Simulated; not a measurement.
**CO on a two-dimensional sheet of AlN of the honeycomb type: a line through a two-coordinate scan**

One line of a two-coordinate grid on CO on a two-dimensional sheet of AlN of the honeycomb type (8 atoms of substrate and one adsorbate in a 2 × 2 cell): height of the CO axis above the plane of Al1 is varied, at distance C9-O10 = 1.140 Å.

Computed with an electronic-structure code (DFT PBE+D3(BJ), scalar-relativistic, plane waves, PAW, unless a step's input says otherwise).

12 further runs of the same task are left out: 12 set aside as unsound or not needed.

**1. The system as given**

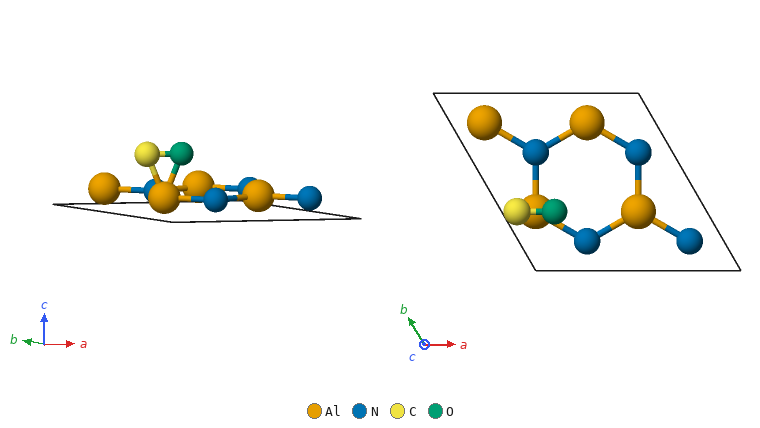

Start, viewed from the side (left, normal up) and from above (right); aluminium amber, nitrogen blue, carbon yellow, oxygen teal; 1×1 surface cells, with atoms on the cell's edges repeated; the outline under the slab is one cell, and the vacuum is left out.

Coordinates:

```
Al N C O
1.0
     6.24217    0.00000    0.00000
    -3.12108    5.40588    0.00000
     0.00000    0.00000   18.00000
Al N C O
4 4 1 1
Direct
  0.16667 0.33333 0.22222
  0.16667 0.83333 0.22222
  0.66667 0.33333 0.22222
  0.66667 0.83333 0.22222
  0.33333 0.16667 0.22222
  0.33333 0.66667 0.22222
  0.83333 0.16667 0.22222
  0.83333 0.66667 0.22222
  0.07535 0.33333 0.30222
  0.25798 0.33333 0.30222
```

This is the geometry of the first run shown, built on a cell relaxed beforehand with the same method.

**2. What is varied**

Atoms count from 1 in the order of the input.

CO lies flat over one site of a rigid substrate while its bond length and height are varied.

The axes are (1) distance C9-O10: 8 values from 1.040 to 3.040 Å; (2) height of the CO axis above the plane of Al1: 8 values from 0.80 to 3.60 Å.

Nothing else is relaxed. Points are written as (first, second).

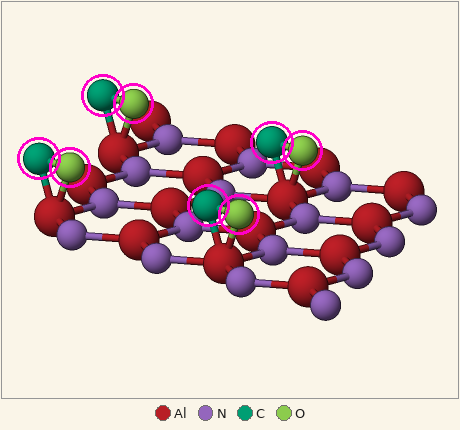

The geometry at (1.140 Å, 1.44 Å). Rings mark the moved atoms.

**3. Point (1.140 Å, 1.44 Å)**

The cell repeats along c, and a dipole correction in the vacuum removes the field between the copies.

Contents of input.yaml:

```yaml
crystal:
  lattice:
    - [6.2421699814, 1.0e-10, 0.0]
    - [-3.1210849907, 5.4058777786, 0.0]
    - [0.0, 0.0, 18.0]
  atoms:
    - { symbol: Al, position: [0.1666666667, 0.3333333333, 0.2222222222] }
    - { symbol: Al, position: [0.1666666667, 0.8333333333, 0.2222222222] }
    - { symbol: Al, position: [0.6666666667, 0.3333333333, 0.2222222222] }
    - { symbol: Al, position: [0.6666666667, 0.8333333333, 0.2222222222] }
    - { symbol: "N", position: [0.3333333333, 0.1666666667, 0.2222222222] }
    - { symbol: "N", position: [0.3333333333, 0.6666666667, 0.2222222222] }
    - { symbol: "N", position: [0.8333333333, 0.1666666667, 0.2222222222] }
    - { symbol: "N", position: [0.8333333333, 0.6666666667, 0.2222222222] }
    - { symbol: C, position: [0.0753522677, 0.3333333333, 0.3022222222] }
    - { symbol: O, position: [0.2579810656, 0.3333333333, 0.3022222222] }
basis:
  ecutwfc: 420
kpoints:
  mp_grid: { grid: [6, 6, 1] }
hamiltonian:
  xc: pbe
  pseudopotentials: { kind: paw, paw: { folder: soft_1 } }
  dispersion: d3bj
scf:
  occupations: { method: gaussian, width: 0.05 }
output:
  forces: true
  eigenvalues: true
efield:
  axis: 3
  dipole_correction: true
  ramp_width: 0.04
```

Run with:

```bash
$ dft run input.yaml --threads 1 --pin off --max-ram 3072MiB --backend cpu --events-out ev --progress --plain --runs-dir out
```

Standard output:

```text
Warning: RAYON_NUM_THREADS=1 ignored (pool sized by the plan → 1); use --threads N
Engine: dft, x86_64-unknown-linux-gnu
Pseudopotentials: kind: paw
Pseudopotential: Al, paw, valence charge 3, recommended cutoff 420 eV (normal), <dir>
Pseudopotential: N, paw, valence charge 5, recommended cutoff 420 eV (normal), <dir>
Pseudopotential: C, paw, valence charge 4, recommended cutoff 420 eV (normal), <dir>
Pseudopotential: O, paw, valence charge 6, recommended cutoff 420 eV (normal), <dir>
Functional definition: PBE
  parameter kappa = 0.804
  parameter beta = 0.06672455060314922
  exchange = pbe_x(kappa = kappa, mu = beta*pi^2/3)
  correlation = pbe_c(beta = beta)
Crystal: 10 atoms, lattice volume = 607.399 Å³
Basis set: ecut = 420 eV, 11905 PW (Γ), exchange–correlation on 90×90×250 points (8 copies of the dense FFT grid, shifted against one another)
Bands: 31, of which v1, the nominal top of the filled ones, is band 21 counted from 1 (20 counted from 0)
Symmetry: 1 space group operations
Space group: P1 (ITA 1), of the structure as read, at distance tolerance 8.5e-5 Å
k-points: 20 of 36 (time reversal used)
Non-local potential: Al, projectors of the file, l = 0: 2, l = 1: 2, l = 2: 1
Non-local potential: N, projectors of the file, l = 0: 2, l = 1: 2, l = 2: 1
Non-local potential: C, projectors of the file, l = 0: 2, l = 1: 2, l = 2: 1
Non-local potential: O, projectors of the file, l = 0: 2, l = 1: 2, l = 2: 1
PAW form: soft (Blöchl's): semilocal exchange-correlation on the pseudo side does not see the compensation charge
PAW one-centre angular grid: Al, 110 points (default); XC on 64 Gauss nodes
PAW one-centre angular grid: N, 110 points (default); XC on 64 Gauss nodes
PAW one-centre angular grid: C, 110 points (default); XC on 64 Gauss nodes
PAW one-centre angular grid: O, 110 points (default); XC on 64 Gauss nodes
Initial density: superposition of atomic densities (neutral atoms: chi_scale 0, normalization atom)
Initial wavefunctions: pseudopotential atomic-orbital guess
Functional: x = pbe(κ = 0.804, μ = 0.2195149727645171), c = pbe(β = 0.06672455060314922)
SCF iter   1: F=—  HF=-4517.628158 eV  |F-HF|=—  |Δ(HF+E_count)|=         —  Δρ=8.32e-2  dr2=5.60e1  ethr=3.10e-3  p=-0.000 e·Å  D=-5.98e-7 V/Å  ΔV_dip=0.00 eV  dr2_dipole=2.75e-2  V_vac-E_F(+/−)=8.87/8.87 eV  ⟨swp⟩=7.5  Hψ=3502  notcnv=0  defer=7
efield: sawtooth ramp at fractional position 0.7422 (placed from the atoms, in the widest stretch of the axis that holds none; the zero of the levels goes with the place), width 0.0400; the density the first Hamiltonian is built on has a dipole p = -0.000 e·Å; the dipole correction subtracts the counter field D = -5.98e-7 V/Å, which shifts the + side's vacuum level by +0.00 eV against the − side's; the planar-averaged density in the ramp window peaks in size at 1.9e-6 e/Å³
preconditioner: auto → Resta (q_TF=auto, 1.748 Å⁻¹)  ε∞=1.5  [insulator: Δε(μ)=2.617 eV  Ē_g=13.296 eV  σ=0.050 eV  W_gap=1.00  n_scr=52 (ndim 8)  ℏωp=9.5 eV  f_vac=0.684  D(μ)=0.00/eV (n_scr^D=0)  ε∞_Penn≈1.5  vacuum switching on, ρ_ref=1.3e-2 e/Å³]
SCF iter   2: F=—  HF=-4504.514776 eV  |F-HF|=—  |Δ(HF+E_count)|=    1.31e1  Δρ=5.74e-2  dr2=2.09e1  ethr=3.10e-3  p=0.150 e·Å  D=4.46e-2 V/Å  ΔV_dip=-0.80 eV  dr2_dipole=5.61e-1  V_vac-E_F(+/−)=3.86/4.66 eV  ⟨swp⟩=4.8  Hψ=2088  notcnv=0  defer=65
preconditioner: auto → LDOS  [insulator: Δε(μ)=0.067 eV  Ē_g=10.252 eV  σ=0.050 eV  W_gap=0.65  n_scr=52 (ndim 8)  ℏωp=9.5 eV  f_vac=0.710  D(μ)=1.50/eV (n_scr^D=2)  ε∞_Penn≈1.9  β→1.0]
SCF iter   3: F=—  HF=-4501.067428 eV  |F-HF|=—  |Δ(HF+E_count)|=    3.45e0  Δρ=1.00e-2  dr2=4.86e-1  ethr=3.10e-3  p=0.002 e·Å  D=6.83e-4 V/Å  ΔV_dip=-0.01 eV  dr2_dipole=7.10e-4  V_vac-E_F(+/−)=4.61/4.62 eV  ⟨swp⟩=3.6  Hψ=1531  notcnv=0  defer=38
SCF iter   4: F=—  HF=-4501.105705 eV  |F-HF|=—  |Δ(HF+E_count)|=   3.83e-2  Δρ=6.83e-3  dr2=4.63e-1  ethr=1.16e-3  p=0.087 e·Å  D=2.59e-2 V/Å  ΔV_dip=-0.47 eV  dr2_dipole=3.03e-2  V_vac-E_F(+/−)=3.73/4.20 eV  ⟨swp⟩=3.5  Hψ=1341  notcnv=0  defer=45
SCF iter   5: F=—  HF=-4501.022619 eV  |F-HF|=—  |Δ(HF+E_count)|=   8.31e-2  Δρ=3.36e-3  dr2=7.39e-2  ethr=1.10e-3  p=-0.002 e·Å  D=-5.73e-4 V/Å  ΔV_dip=0.01 eV  dr2_dipole=9.69e-5  V_vac-E_F(+/−)=3.89/3.88 eV  ⟨swp⟩=3.7  Hψ=1186  notcnv=0  defer=45
SCF iter   6: F=—  HF=-4501.010034 eV  |F-HF|=—  |Δ(HF+E_count)|=   1.26e-2  Δρ=1.48e-3  dr2=9.39e-3  ethr=1.76e-4  p=-0.002 e·Å  D=-7.15e-4 V/Å  ΔV_dip=0.01 eV  dr2_dipole=4.14e-5  V_vac-E_F(+/−)=3.87/3.85 eV  ⟨swp⟩=2.5  Hψ=1110  notcnv=0  defer=43
SCF iter   7: F=—  HF=-4501.012600 eV  |F-HF|=—  |Δ(HF+E_count)|=   2.57e-3  Δρ=5.84e-4  dr2=4.21e-3  ethr=2.23e-5  p=0.011 e·Å  D=3.28e-3 V/Å  ΔV_dip=-0.06 eV  dr2_dipole=5.32e-4  V_vac-E_F(+/−)=3.84/3.90 eV  ⟨swp⟩=3.8  Hψ=1137  notcnv=0  defer=43
SCF iter   8: F=—  HF=-4501.011802 eV  |F-HF|=—  |Δ(HF+E_count)|=   7.98e-4  Δρ=1.68e-4  dr2=4.02e-4  ethr=1.00e-5  p=-0.009 e·Å  D=-2.55e-3 V/Å  ΔV_dip=0.05 eV  dr2_dipole=5.16e-5  V_vac-E_F(+/−)=3.88/3.83 eV  ⟨swp⟩=3.5  Hψ=1005  notcnv=0  defer=43
SCF iter   9: F=—  HF=-4501.011745 eV  |F-HF|=—  |Δ(HF+E_count)|=   5.71e-5  Δρ=9.20e-5  dr2=7.27e-5  ethr=9.57e-7  p=-0.005 e·Å  D=-1.48e-3 V/Å  ΔV_dip=0.03 eV  dr2_dipole=2.71e-7  V_vac-E_F(+/−)=3.87/3.84 eV  ⟨swp⟩=2.4  Hψ=966  notcnv=0  defer=43
SCF iter  10: F=—  HF=-4501.011533 eV  |F-HF|=—  |Δ(HF+E_count)|=   2.11e-4  Δρ=2.72e-5  dr2=3.92e-6  ethr=1.73e-7  p=-0.005 e·Å  D=-1.40e-3 V/Å  ΔV_dip=0.03 eV  dr2_dipole=9.72e-8  V_vac-E_F(+/−)=3.87/3.84 eV  ⟨swp⟩=2.1  Hψ=871  notcnv=0  defer=43
SCF iter  11: F=—  HF=-4501.011538 eV  |F-HF|=—  |Δ(HF+E_count)|=   5.02e-6  Δρ=9.75e-6  dr2=2.97e-7  ethr=9.34e-9  p=-0.005 e·Å  D=-1.37e-3 V/Å  ΔV_dip=0.02 eV  dr2_dipole=6.34e-11  V_vac-E_F(+/−)=3.87/3.84 eV  ⟨swp⟩=2.0  Hψ=901  notcnv=0  defer=43
SCF iter  12: F=-4501.011539 eV  HF=-4501.011539 eV  |F-HF|=1.94e-7  |Δ(HF+E_count)|=   1.18e-6  Δρ=4.34e-6  dr2=9.60e-8  ethr=2.38e-10  p=-0.005 e·Å  D=-1.36e-3 V/Å  ΔV_dip=0.02 eV  dr2_dipole=3.22e-11  V_vac-E_F(+/−)=3.87/3.84 eV  ⟨swp⟩=19.9  Hψ=4548  notcnv=0
SCF 1 converged in 12 iterations: F = -4501.011539 eV  dr2 = 9.60e-8
SCF converged after 12 iterations
Free energy (F): -4501.011539 eV
Harris-Foulkes:  -4501.011539 eV  (|F-HF|=1.94e-7)
Internal energy: -4501.011539 eV  (E = F + TS)
E sigma→0 (E₀):  -4501.011539 eV
Fermi energy:    -1.771238 eV
Dipole field:    D = -0.001358 V/Å  (p = -0.004559 e·Å, saw-weighted, corrected)
Work function:   Φ+ = 3.8674 eV   Φ− = 3.8428 eV
Levels:          The Fermi level and band energies are counted from a zero that moves with the ramp; work functions are not
--- Per-component energies (eV) ---
  E_band       = -407.252382
  E_kinetic    = 885.892839
  E_local      = -12199.324848  (includes V_loc(G=0)·N_el)
  E_nonlocal   = 266.480872
  E_hartree    = 5681.107628
  E_xc         = -510.954080
  E_vxc        = -571.130027  (∫ρ·V_xc dr)
  E_paw        = -2657.707405  (= ΣΔE_a)
  E_vpaw       = -151.367792  (= ΣTr[D̂ρ^β])
  E_aug_tail   = 0.004291  (compensation charges beyond the density's cutoff)
  E_efield     = 0.000003  (sawtooth field / dipole correction)
  E_vefield    = -0.021506  (∫n·V_field dr)
  E_ewald      = 4034.475819
  E_disp       = -0.986658  (pairwise vdW)
  E_smearing   = -0.000000  (= −TS)
  E_closure    = -0.000000  (closes the sum)
  Σ components = -4501.011539   (vs F -4501.011539, Δ=0.00e0)
--- Forces (eV/Å), atoms counted from 1 ---
  atom   1  Al     3.25450119     0.55654878   -22.61992242
  atom   2  Al     0.37045892     0.21796683    -0.50566001
  atom   3  Al    -0.70822660     0.10411227    -0.32797961
  atom   4  Al    -0.15379292    -0.69320831    -0.44619147
  atom   5  N      2.54718457    -2.22491607    -3.88666433
  atom   6  N     -0.40729962     1.32039885    -1.44775447
  atom   7  N      0.03265760    -1.15421857    -1.66500468
  atom   8  N     -0.08270070    -0.05486101     0.14833945
  atom   9  C     -9.27485519     2.09487346    17.78593702
  atom  10  O      4.42192616    -0.16679321    12.96481650
  max |Σ_I F_I| component: 1.47e-4 eV/Å
--- Band table (eV; the first three rows and the last of 20) ---
  k-point 0: bands = ["-28.8711", "-17.7408", "-16.7041", "-16.1287", "-15.8830", "-12.8622", "-11.7784", "-10.9130", "-9.2118", "-8.3000", "-8.0305", "-7.2366", "-5.2939", "-5.2671", "-4.9215", "-4.7311", "-4.4187", "-4.2727", "-3.7702", "-3.3464", "-2.8306", "-1.1224", "-0.1204", "0.8854", "1.5400", "1.8788", "1.9700", "2.0304", "2.3299", "2.7926", "2.9061"]
  k-point 1: bands = ["-28.8710", "-17.6952", "-16.7080", "-16.2181", "-15.8887", "-12.8519", "-11.7296", "-10.9312", "-9.1034", "-8.1686", "-7.9476", "-7.1572", "-5.5418", "-5.3264", "-5.0410", "-4.8329", "-4.5484", "-4.4521", "-3.7750", "-3.3920", "-2.7556", "-1.0465", "0.0937", "0.8292", "1.6356", "1.9711", "2.1235", "2.2248", "2.4579", "2.7871", "3.0495"]
  k-point 2: bands = ["-28.8709", "-17.5879", "-16.7086", "-16.4186", "-15.8980", "-12.8317", "-11.6255", "-10.9831", "-8.8581", "-7.8717", "-7.7035", "-6.9145", "-6.0579", "-5.7266", "-5.3787", "-5.0305", "-4.7747", "-4.5557", "-3.8027", "-3.4743", "-2.6279", "-0.8902", "0.4966", "0.7934", "1.8261", "1.9941", "2.3580", "2.5551", "2.6533", "2.9928", "3.3952"]
  k-point 19: bands = ["-28.8708", "-17.5717", "-16.8165", "-16.1804", "-16.0425", "-12.9859", "-11.5366", "-10.8781", "-8.9828", "-7.6383", "-7.0808", "-6.8685", "-6.4585", "-6.0627", "-5.6913", "-4.9560", "-4.6318", "-4.5610", "-3.9198", "-3.8057", "-2.3325", "-1.2100", "0.3703", "1.2354", "1.4174", "2.2557", "2.4057", "2.6688", "3.0497", "3.3195", "3.3699"]
```

It took 44 s on 1 thread of Intel Xeon Platinum 8259CL at 2.50GHz (Skylake/Cascade Lake), shared host; peak memory 0.83 GiB.

This gives gap on the mesh 1.12 eV; ionisation potential 4.43 eV (top face), 4.40 eV (bottom face); electron affinity 3.31 eV (top face), 3.28 eV (bottom face).

**4. The run at (1.140 Å, 2.08 Å)**

Changes to input.yaml since step 3:

```diff
@@ -14,4 +14,4 @@
     - { symbol: "N", position: [0.8333333333, 0.6666666667, 0.2222222222] }
-    - { symbol: C, position: [0.0753522677, 0.3333333333, 0.3022222222] }
-    - { symbol: O, position: [0.2579810656, 0.3333333333, 0.3022222222] }
+    - { symbol: C, position: [0.0753522677, 0.3333333333, 0.3377777778] }
+    - { symbol: O, position: [0.2579810656, 0.3333333333, 0.3377777778] }
 basis:
```

Run with:

```bash
$ dft run input.yaml --threads 1 --pin off --max-ram 3072MiB --backend cpu --events-out ev --progress --plain --runs-dir out
```

Standard output, shortened:

```text
Warning: RAYON_NUM_THREADS=1 ignored (pool sized by the plan → 1); use --threads N
[...]
Pseudopotentials: kind: paw
Pseudopotential: Al, paw, valence charge 3, recommended cutoff 420 eV (normal), <dir>
Pseudopotential: N, paw, valence charge 5, recommended cutoff 420 eV (normal), <dir>
Pseudopotential: C, paw, valence charge 4, recommended cutoff 420 eV (normal), <dir>
Pseudopotential: O, paw, valence charge 6, recommended cutoff 420 eV (normal), <dir>
Functional definition: PBE
[...]
Crystal: 10 atoms, lattice volume = 607.399 Å³
Basis set: ecut = 420 eV, 11905 PW (Γ), exchange–correlation on 90×90×250 points (8 copies of the dense FFT grid, shifted against one another)
Bands: 31, of which v1, the nominal top of the filled ones, is band 21 counted from 1 (20 counted from 0)
Symmetry: 1 space group operations
Space group: P1 (ITA 1), of the structure as read, at distance tolerance 8.5e-5 Å
[...]
SCF converged after 12 iterations
Free energy (F): -4509.116114 eV
[...]
E sigma→0 (E₀):  -4509.116114 eV
Fermi energy:    -1.908647 eV
Dipole field:    D = 0.003427 V/Å  (p = 0.011505 e·Å, saw-weighted, corrected)
Work function:   Φ+ = 3.9297 eV   Φ− = 3.9914 eV
Levels:          The Fermi level and band energies are counted from a zero that moves with the ramp; work functions are not
[...]
--- Forces (eV/Å), atoms counted from 1 ---
  atom   1  Al     0.58064964     0.10273691    -1.70299062
  atom   2  Al     0.14937704     0.16354049    -0.22663101
  atom   3  Al    -0.32875258    -0.00526798    -0.10172556
  atom   4  Al    -0.08233733    -0.23952513    -0.17689539
  atom   5  N      0.45579604    -0.38294618    -0.91847693
  atom   6  N     -0.10841674     0.29976992    -0.38955100
  atom   7  N      0.08461041    -0.20822181    -0.46200621
  atom   8  N     -0.02307766    -0.01557951     0.08386963
[...]
--- Band table (eV; the first three rows and the last of 20) ---
[...]
```

Run time: 46 s. Hardware: 1 thread of Intel Xeon Platinum 8259CL at 2.50GHz (Skylake/Cascade Lake), shared host; peak memory 0.82 GiB.

Read from this run: gap on the mesh 2.77 eV; ionisation potential 5.31 eV (top face), 5.38 eV (bottom face); electron affinity 2.55 eV (top face), 2.61 eV (bottom face); dipole along +c 0.012 e·Å per cell.

**5. Point (1.140 Å, 2.60 Å)**

Changes to input.yaml since step 4:

```diff
@@ -14,4 +14,4 @@
     - { symbol: "N", position: [0.8333333333, 0.6666666667, 0.2222222222] }
-    - { symbol: C, position: [0.0753522677, 0.3333333333, 0.3377777778] }
-    - { symbol: O, position: [0.2579810656, 0.3333333333, 0.3377777778] }
+    - { symbol: C, position: [0.0753522677, 0.3333333333, 0.3666666667] }
+    - { symbol: O, position: [0.2579810656, 0.3333333333, 0.3666666667] }
 basis:
```

Run with:

```bash
$ dft run input.yaml --threads 1 --pin off --max-ram 3072MiB --backend cpu --events-out ev --progress --plain --runs-dir out
```

Standard output, shortened:

```text
Warning: RAYON_NUM_THREADS=1 ignored (pool sized by the plan → 1); use --threads N
[...]
Pseudopotentials: kind: paw
Pseudopotential: Al, paw, valence charge 3, recommended cutoff 420 eV (normal), <dir>
Pseudopotential: N, paw, valence charge 5, recommended cutoff 420 eV (normal), <dir>
Pseudopotential: C, paw, valence charge 4, recommended cutoff 420 eV (normal), <dir>
Pseudopotential: O, paw, valence charge 6, recommended cutoff 420 eV (normal), <dir>
Functional definition: PBE
[...]
Crystal: 10 atoms, lattice volume = 607.399 Å³
Basis set: ecut = 420 eV, 11905 PW (Γ), exchange–correlation on 90×90×250 points (8 copies of the dense FFT grid, shifted against one another)
Bands: 31, of which v1, the nominal top of the filled ones, is band 21 counted from 1 (20 counted from 0)
Symmetry: 1 space group operations
Space group: P1 (ITA 1), of the structure as read, at distance tolerance 8.5e-5 Å
[...]
SCF converged after 11 iterations
Free energy (F): -4510.199458 eV
[...]
E sigma→0 (E₀):  -4510.199458 eV
Fermi energy:    -1.830515 eV
Dipole field:    D = 0.002641 V/Å  (p = 0.008865 e·Å, saw-weighted, corrected)
Work function:   Φ+ = 3.8422 eV   Φ− = 3.8896 eV
Levels:          The Fermi level and band energies are counted from a zero that moves with the ramp; work functions are not
[...]
--- Forces (eV/Å), atoms counted from 1 ---
  atom   1  Al     0.15948534     0.02073470    -0.44654576
  atom   2  Al     0.03606784     0.07593610    -0.07832123
  atom   3  Al    -0.13121758     0.00008403     0.02424077
  atom   4  Al    -0.01745982    -0.08869247    -0.05617768
  atom   5  N      0.06860192    -0.07460765    -0.22070696
  atom   6  N     -0.02959048     0.04037329    -0.06848780
  atom   7  N      0.07487295    -0.03456356    -0.10128838
  atom   8  N     -0.00869794     0.00398505     0.03148284
[...]
--- Band table (eV; the first three rows and the last of 20) ---
[...]
```

Run time: 41 s. Hardware: 1 thread of Intel Xeon Platinum 8259CL at 2.50GHz (Skylake/Cascade Lake), shared host; peak memory 0.82 GiB.

Read from this run: gap on the mesh 2.99 eV; ionisation potential 5.34 eV (top face), 5.38 eV (bottom face); electron affinity 2.35 eV (top face), 2.40 eV (bottom face); dipole along +c 0.009 e·Å per cell.

(Continued in part 2 of 2.)
